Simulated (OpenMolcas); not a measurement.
# C2H10N2O2V (V(NH2)2(OMe)2), step by step

Aim: a series of 10 runs (ROHF/ANO-RCC-MB, CASSCF(5,8)/ANO-RCC-VDZP, CASPT2(5,8)/ANO-RCC-VDZP, SC-NEVPT2(5,8)/ANO-RCC-VDZP, MC-PDFT[ftrevPBE](5,8)/ANO-RCC-VDZP) of C2H10N2O2V. 

The calculation is run with OpenMolcas 26.06.

1 further run of the same task is left out (set aside as unsound or not needed).

## Step 1: Starting point

C2H10N2O2V has 17 atoms, charge 0, and is taken as a doublet. As SMILES, `C[O][V]([NH2])([NH2])[O]C`. The shape comes from GFN2-xTB, which is rough for such elements, and wasn't checked as a minimum. This is one conformer, not always the lowest.

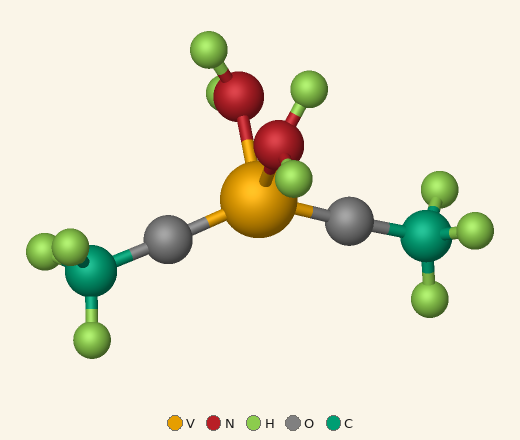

The structure, seen from a chosen angle (vanadium amber, nitrogen red, hydrogen green, oxygen grey, carbon teal).

## Step 2: A single-point energy at ROHF/ANO-RCC-MB (DKH2) (run 1)

The input, step1.inp:

```
>>> EXPORT MOLCAS_PRINT=2

&GATEWAY
  Coord
  17
  bohr
  V     -0.01447530    -0.00593374    -0.01328477
  N      0.19906375     1.52175865     3.13072817
  H      1.70955964     1.21590648     4.27503293
  H     -1.38002919     1.75334459     4.20747522
  N      3.43183713     0.42231599    -0.42906232
  H      4.31207156    -0.21308552    -2.01894560
  H      4.32752952     1.99505946     0.20962732
  O     -1.34416219     2.21542042    -1.60798686
  C     -2.43787898     4.17421604    -2.87187348
  H     -1.30564957     4.67847056    -4.54303388
  H     -2.55249087     5.83863012    -1.63147615
  H     -4.35782183     3.68489035    -3.50481835
  O     -0.13496424    -3.00077170     0.50958355
  C     -0.12285110    -5.53394957     0.96942950
  H      1.76621363    -6.31417969     0.58734578
  H     -1.50314485    -6.52639594    -0.22973400
  H     -0.59278819    -5.90569650     2.96101186
  Basis = ANO-RCC-MB
  Group = NoSym

&SEWARD

&SCF
  UHF
  Spin = 2
  PrOrbitals = 1 2

&RASSCF
  FileOrb = $Project.UnaOrb
  Spin = 2
  Nactel = 1 0 0
  Inactive = 37
  Ras2 = 1
  OutOrbitals = Canonical
  OrbListing = Few
```

The run is started by

```console
$ export MOLCAS_MEM=1860
$ pymolcas step1.inp > step1.log
```

The program printed:

```text
--- Start Module: gateway ---
[...]
--- Stop Module: gateway /rc=_RC_ALL_IS_WELL_ ---
[...]
      Basis functions           58
[...]
--- Start Module: scf ---
[...]
       Convergence after  19 Iterations
[...]
::    Total SCF energy                              -1288.1604556851
[...]
      Total spin, S                                     0.5066192257
[...]
--- Stop Module: scf /rc=_RC_ALL_IS_WELL_ ---
[...]
--- Start Module: rasscf ---
[...]
      Number of active orbitals                  1
[...]
      Spin quantum number                      0.5
[...]
      Active orbitals                            1
[...]
      Number of CSFs                             1
[...]
      Number of root(s) required                 1
[...]
      Convergence after 10 iterations
[...]
      printout of CI-coefficients larger than  0.05 for root  1
      energy=   -1288.159240
      conf/sym  1     Coeff  Weight
             1  u   1.00000 1.00000
      Natural orbitals and occupation numbers for root  1
      sym 1:   1.000000
      ************************************************************************************************************************
      *                                                    Final results                                                     *
[...]
::    RASSCF root number  1 Total energy:  -1288.15924049
[...]
      Total electronic charge=   75.000000
      Total            charge=   -0.000000
[...]
      Dipole Moment (debye):
      Origin of the operator (angstrom)=   -0.0141   -0.0064   -0.0107
                   X= -1.5894E+00               Y= -8.7923E-01               Z= -1.2008E+00           Total=  2.1774E+00
      Quadrupole Moment (debye*angstrom):
[...]
--- Stop Module: rasscf /rc=_RC_ALL_IS_WELL_ ---
[...]
```

Run time: 18 s. Hardware: 1 thread of Arm Neoverse V2, shared host; peak memory 0.41 GiB.

## Step 3: The excited states at CASSCF(5,8)/ANO-RCC-VDZP (DKH2, RICD fitting, 5 states averaged) (run 2)

The input, step2.input:

```
&GATEWAY
COORD
17
bohr
V     -0.01447530    -0.00593374    -0.01328477
N      0.19906375     1.52175865     3.13072817
H      1.70955964     1.21590648     4.27503293
H     -1.38002919     1.75334459     4.20747522
N      3.43183713     0.42231599    -0.42906232
H      4.31207156    -0.21308552    -2.01894560
H      4.32752952     1.99505946     0.20962732
O     -1.34416219     2.21542042    -1.60798686
C     -2.43787898     4.17421604    -2.87187348
H     -1.30564957     4.67847056    -4.54303388
H     -2.55249087     5.83863012    -1.63147615
H     -4.35782183     3.68489035    -3.50481835
O     -0.13496424    -3.00077170     0.50958355
C     -0.12285110    -5.53394957     0.96942950
H      1.76621363    -6.31417969     0.58734578
H     -1.50314485    -6.52639594    -0.22973400
H     -0.59278819    -5.90569650     2.96101186
BASIS = ANO-RCC-MB
GROUP = NoSym
&SEWARD
&RASSCF
FILEORB = $CurrDir/step1.RasOrb
ALTER = 2
1 30 36
1 31 37
SPIN = 2
NACTEL = 5 0 0
INACTIVE = 35
RAS2 = 8
CIROOT = 5 5 1
ORBLISTING = Nothing
>>> COPY $Project.RunFile RUNFIL1
>>> COPY $Project.RasOrb INPORB
&GATEWAY
COORD
17
bohr
V     -0.01447530    -0.00593374    -0.01328477
N      0.19906375     1.52175865     3.13072817
H      1.70955964     1.21590648     4.27503293
H     -1.38002919     1.75334459     4.20747522
N      3.43183713     0.42231599    -0.42906232
H      4.31207156    -0.21308552    -2.01894560
H      4.32752952     1.99505946     0.20962732
O     -1.34416219     2.21542042    -1.60798686
C     -2.43787898     4.17421604    -2.87187348
H     -1.30564957     4.67847056    -4.54303388
H     -2.55249087     5.83863012    -1.63147615
H     -4.35782183     3.68489035    -3.50481835
O     -0.13496424    -3.00077170     0.50958355
C     -0.12285110    -5.53394957     0.96942950
H      1.76621363    -6.31417969     0.58734578
H     -1.50314485    -6.52639594    -0.22973400
H     -0.59278819    -5.90569650     2.96101186
BASIS = ANO-RCC-VDZP
GROUP = NoSym
RICD
&SEWARD
>>> COPY $Project.RunFile RUNFIL2
&EXPBAS
&RASSCF
FILEORB = $Project.ExpOrb
SPIN = 2
NACTEL = 5 0 0
INACTIVE = 35
RAS2 = 8
CIROOT = 5 5 1
ORBLISTING = Few
```

The run is started by

```console
$ export MOLCAS_MEM=1860
$ pymolcas step2.input > step2.log
```

The program printed, shortened:

```text
[...]
      Basis functions           58
[...]
      Number of active orbitals                  8
[...]
      Spin quantum number                      0.5
[...]
      Active orbitals                            8
[...]
      Number of CSFs                          1008
[...]
      Number of root(s) required                 5
[...]
      Convergence after 35 iterations
[...]
      Natural orbitals and occupation numbers for root  1
      sym 1:   1.914221   1.946493   1.001862   0.001231   0.051901   0.001657   0.081931   0.000705
      Natural orbitals and occupation numbers for root  2
      sym 1:   1.915543   1.939244   0.004173   0.002075   0.058735   0.999411   0.080105   0.000714
      Natural orbitals and occupation numbers for root  3
      sym 1:   1.906965   1.935450   0.015381   0.001825   0.065685   1.000307   0.073590   0.000798
[...]
::    RASSCF root number  1 Total energy:  -1288.20665201
::    RASSCF root number  2 Total energy:  -1288.13519524
[...]
      Basis functions          168
[...]
      Convergence after 27 iterations
[...]
      Natural orbitals and occupation numbers for root  2
      sym 1:   1.955067   1.940363   0.999783   0.001606   0.055570   0.037166   0.006442   0.004003
      Natural orbitals and occupation numbers for root  3
      sym 1:   1.931925   1.958306   0.004040   0.004621   0.060527   0.998934   0.033055   0.008592
      Natural orbitals and occupation numbers for root  4
      sym 1:   1.921143   1.966785   0.069136   0.008278   1.003642   0.003514   0.012065   0.015436
      Natural orbitals and occupation numbers for root  5
      sym 1:   1.018560   1.979488   0.530972   0.004738   0.030129   0.015383   1.413467   0.007262
      ************************************************************************************************************************
      *                                                    Final results                                                     *
[...]
::    RASSCF root number  2 Total energy:  -1288.62130117
::    RASSCF root number  3 Total energy:  -1288.59701700
::    RASSCF root number  4 Total energy:  -1288.57526888
::    RASSCF root number  5 Total energy:  -1288.53205187
[...]
      Dipole Moment (debye):
      Origin of the operator (angstrom)=   -0.0141   -0.0064   -0.0107
                   X=  3.9522E+00               Y= -4.6925E-01               Z= -2.3307E+00           Total=  4.6122E+00
      Quadrupole Moment (debye*angstrom):
[...]
```

Wall time 97 s (1 thread of Arm Neoverse V2, shared host); peak memory 0.41 GiB.

The roots found:

| excited state | energy (eV) |
| --- | --- |
| 1 | 1.329 |
| 2 | 1.990 |
| 3 | 2.582 |
| 4 | 3.758 |

Runs 3 to 5 aren't shown in full; the table further down has their settings and results.

## Step 4: The vertical excitations at MC-PDFT[ftrevPBE](5,8)/ANO-RCC-VDZP (DKH2, RICD fitting, 5 states averaged) (run 6)

The input, step6.input:

```
&GATEWAY
Coord
17
bohr
V     -0.01447530    -0.00593374    -0.01328477
N      0.19906375     1.52175865     3.13072817
H      1.70955964     1.21590648     4.27503293
H     -1.38002919     1.75334459     4.20747522
N      3.43183713     0.42231599    -0.42906232
H      4.31207156    -0.21308552    -2.01894560
H      4.32752952     1.99505946     0.20962732
O     -1.34416219     2.21542042    -1.60798686
C     -2.43787898     4.17421604    -2.87187348
H     -1.30564957     4.67847056    -4.54303388
H     -2.55249087     5.83863012    -1.63147615
H     -4.35782183     3.68489035    -3.50481835
O     -0.13496424    -3.00077170     0.50958355
C     -0.12285110    -5.53394957     0.96942950
H      1.76621363    -6.31417969     0.58734578
H     -1.50314485    -6.52639594    -0.22973400
H     -0.59278819    -5.90569650     2.96101186
Basis=ANO-RCC-VDZP
Group=NoSym
RICD
&SEWARD
&RASSCF
FileOrb=$CurrDir/step2.RasOrb
Spin=2
Nactel=5 0 0
Inactive=35
Ras2=8
CIRoot=5 5 1
OrbListing=Few
&MCPDFT
KSDFT=FT:revPBE
```

The run is started by

```console
$ export MOLCAS_MEM=1860
$ pymolcas step6.input > step6.log
```

The program printed, shortened:

```text
[...]
      Basis functions          168
[...]
      Number of active orbitals                  8
[...]
      Spin quantum number                      0.5
[...]
      Active orbitals                            8
[...]
      Number of CSFs                          1008
[...]
      Number of root(s) required                 5
[...]
      Convergence after 11 iterations
[...]
      printout of CI-coefficients larger than  0.05 for root  1
      energy=   -1288.670141
      conf/sym  11111111     Coeff  Weight
             1  22u00000  -0.22523 0.05073
            23  220000u0  -0.93689 0.87776
            31  u2d000u0   0.06225 0.00387
           165  2u00d0u0  -0.07405 0.00548
           185  u2000020   0.05076 0.00258
           245  uud0d0u0   0.08243 0.00679
[...]
      Natural orbitals and occupation numbers for root  1
      sym 1:   1.934184   1.952618   0.041432   0.006472   0.059398   0.001296   1.000647   0.003952
      Natural orbitals and occupation numbers for root  2
      sym 1:   1.955070   1.940366   0.999783   0.001606   0.055568   0.037162   0.006442   0.004003
      Natural orbitals and occupation numbers for root  3
      sym 1:   1.931928   1.958304   0.004040   0.004621   0.060524   0.998934   0.033056   0.008593
      Natural orbitals and occupation numbers for root  4
      sym 1:   1.921146   1.966785   0.069134   0.008277   1.003644   0.003513   0.012064   0.015436
      Natural orbitals and occupation numbers for root  5
      sym 1:   1.018541   1.979494   0.530750   0.004738   0.030119   0.015384   1.413712   0.007262
      ************************************************************************************************************************
      *                                                    Final results                                                     *
[...]
::    RASSCF root number  1 Total energy:  -1288.67014131
::    RASSCF root number  2 Total energy:  -1288.62130198
[...]
      Dipole Moment (debye):
      Origin of the operator (angstrom)=   -0.0141   -0.0064   -0.0107
                   X=  3.9522E+00               Y= -4.6930E-01               Z= -2.3308E+00           Total=  4.6122E+00
      Quadrupole Moment (debye*angstrom):
[...]
::    MCPDFT root number  2 Total energy:  -1291.75414041
::    MCPDFT root number  3 Total energy:  -1291.73307896
::    MCPDFT root number  4 Total energy:  -1291.71773496
::    MCPDFT root number  5 Total energy:  -1291.65602259
[...]
```

Wall time 93 s (1 thread of Arm Neoverse V2, shared host); peak memory 0.18 GiB.

The roots found:

| excited state | energy (eV) |
| --- | --- |
| 1 | 1.661 |
| 2 | 2.234 |
| 3 | 2.651 |
| 4 | 4.331 |

Runs 7 to 9 aren't shown in full; the table further down has their settings and results.

## Step 5: The energy at SC-NEVPT2(5,8)/ANO-RCC-VDZP (DKH2, RICD fitting, pt2 variant SC-NEVPT2) (run 10)

The input, step10.input:

```
&gateway
coord
17
bohr
V     -0.01447530    -0.00593374    -0.01328477
N      0.19906375     1.52175865     3.13072817
H      1.70955964     1.21590648     4.27503293
H     -1.38002919     1.75334459     4.20747522
N      3.43183713     0.42231599    -0.42906232
H      4.31207156    -0.21308552    -2.01894560
H      4.32752952     1.99505946     0.20962732
O     -1.34416219     2.21542042    -1.60798686
C     -2.43787898     4.17421604    -2.87187348
H     -1.30564957     4.67847056    -4.54303388
H     -2.55249087     5.83863012    -1.63147615
H     -4.35782183     3.68489035    -3.50481835
O     -0.13496424    -3.00077170     0.50958355
C     -0.12285110    -5.53394957     0.96942950
H      1.76621363    -6.31417969     0.58734578
H     -1.50314485    -6.52639594    -0.22973400
H     -0.59278819    -5.90569650     2.96101186
basis = ANO-RCC-VDZP
group = NoSym
ricd
&seward
&rasscf
fileorb = $CurrDir/step2.RasOrb
spin = 2
nactel = 5 0 0
inactive = 35
ras2 = 8
orblisting = Few
&caspt2
sc-nevpt2
```

The run is started by

```console
$ export MOLCAS_MEM=1860
$ pymolcas step10.input > step10.log
```

The program printed:

```text
--- Start Module: gateway ---
[...]
--- Stop Module: gateway /rc=_RC_ALL_IS_WELL_ ---
[...]
      Basis functions          168
[...]
--- Start Module: rasscf ---
[...]
      Number of active orbitals                  8
[...]
      Spin quantum number                      0.5
[...]
      Active orbitals                            8
[...]
      Number of CSFs                          1008
[...]
      Number of root(s) required                 1
[...]
      Convergence after 49 iterations
[...]
      printout of CI-coefficients larger than  0.05 for root  1
      energy=   -1288.693305
      conf/sym  11111111     Coeff  Weight
            23  220000u0  -0.98153 0.96340
            35  202000u0   0.07395 0.00547
           213  udu0d0u0   0.06697 0.00449
           245  uud0d0u0   0.07382 0.00545
           523  020020u0   0.09742 0.00949
      Natural orbitals and occupation numbers for root  1
      sym 1:   1.959430   1.967931   0.024171   0.004980   0.033748   0.003219   0.999989   0.006531
      ************************************************************************************************************************
      *                                                    Final results                                                     *
[...]
::    RASSCF root number  1 Total energy:  -1288.69330483
[...]
      Total electronic charge=   75.000000
      Total            charge=   -0.000000
[...]
      Dipole Moment (debye):
      Origin of the operator (angstrom)=   -0.0141   -0.0064   -0.0107
                   X= -1.1646E+00               Y= -9.3939E-01               Z= -1.5397E+00           Total=  2.1470E+00
      Quadrupole Moment (debye*angstrom):
[...]
--- Stop Module: rasscf /rc=_RC_ALL_IS_WELL_ ---
[...]
--- Start Module: caspt2 ---
[...]
      E2 (Variational):          -1.3799555667
[...]
      E2 (Variational):          -1.3770021501
      Total energy:           -1290.0703069829
[...]
      Reference weight:           0.71411
[...]
::    SC-NEVPT2 Root  1     Total energy:  -1290.07030698
[...]
--- Stop Module: caspt2 /rc=_RC_ALL_IS_WELL_ ---
[...]
```

It took 2.1 min on 1 thread of Arm Neoverse V2, shared host; peak memory 0.3 GiB.

## Step 6: Overview of the runs

| run | level | integral approximation | task | partner | energy (Eh) | dipole moment (D) of the reference | wall time |
| --- | --- | --- | --- | --- | --- | --- | --- |
| 1 | ROHF/ANO-RCC-MB (DKH2) | none | energy | base | -1288.159240 | 2.18 | 18 s |
| 2 | CASSCF(5,8)/ANO-RCC-VDZP (DKH2, RICD fitting, 5 states averaged) | RICD | excited | base | -1288.670144 | 1.94 | 97 s |
| 3 | CASSCF(5,8)/ANO-RCC-VDZP (DKH2, RICD fitting, multiplet size 2, 5 states averaged) | RICD | magnetism | base | -1288.670141 | – | 51 s |
| 4 | CASPT2(5,8)/ANO-RCC-VDZP (DKH2, RICD fitting, ipea shift 0.25 Eh, multiplet size 2, pt2 variant XMS, 5 states averaged) | RICD | magnetism | base | -1290.116352 | – | 3.2 min |
| 5 | SC-NEVPT2(5,8)/ANO-RCC-VDZP (DKH2, RICD fitting, pt2 variant QD-SC-NEVPT2, 5 states averaged) | RICD | excited | base | -1290.084490 | 1.94 | 100 s |
| 6 | MC-PDFT[ftrevPBE](5,8)/ANO-RCC-VDZP (DKH2, RICD fitting, 5 states averaged) | RICD | excited | base | -1291.815172 | 1.94 | 93 s |
| 7 | CASPT2(5,8)/ANO-RCC-VDZP (DKH2, RICD fitting, ipea shift 0.25 Eh, pt2 variant SS) | RICD | energy | other spin | -1289.946937 | 4.50 | 2.4 min |
| 8 | SC-NEVPT2(5,8)/ANO-RCC-VDZP (DKH2, RICD fitting, pt2 variant SC-NEVPT2) | RICD | energy | other spin | -1289.919777 | 4.50 | 2.2 min |
| 9 | CASPT2(5,8)/ANO-RCC-VDZP (DKH2, RICD fitting, ipea shift 0.25 Eh, pt2 variant SS) | RICD | energy | base | -1290.100587 | 2.15 | 2.5 min |
| 10 | SC-NEVPT2(5,8)/ANO-RCC-VDZP (DKH2, RICD fitting, pt2 variant SC-NEVPT2) | RICD | energy | base | -1290.070307 | 2.15 | 2.1 min |

## Step 7: Results

```
                                                           quantity           value
                  run 10, SC-NEVPT2(5,8)/ANO-RCC-VDZP: total energy  -1290.07031 Eh
run 10, SC-NEVPT2(5,8)/ANO-RCC-VDZP: dipole moment (CASSCF density)          2.15 D
```

In words: In run 1 the basis is minimal, so the values are rough. All runs together took 18 min, the longest 3.2 min.
